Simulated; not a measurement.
# LaN: zone-centre modes as displacements

LaN (space group R3m, No. 160), with a = 3.726 Å and c = 9.093 Å. Drawn is one of the zone-centre modes. The arrows give direction and relative size of each atom's displacement. Modes computed with PBEsol from the forces in 1 × 1 × 1 supercells with displaced atoms, at the computed lattice constants.

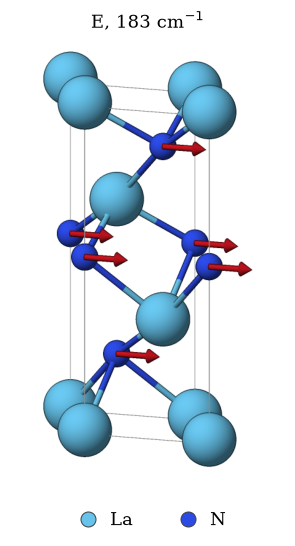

The E mode at 183 cm⁻¹ is twofold, so the motion can also point elsewhere; in it the N and La atoms move against each other, N 9.9 times as far as La, the inverse of their mass ratio. It is active in infrared absorption and Raman scattering.

This is a hypothetical crystal: its structure was drawn up for calculations, not measured.

Cost of the run (DFPT phonons and Raman tensors, PBEsol, LaN, 2 atoms, k-mesh 9×9×9, cutoff 420 eV): 2.8 min of wall time on 4 threads of Arm Neoverse N1, shared host.
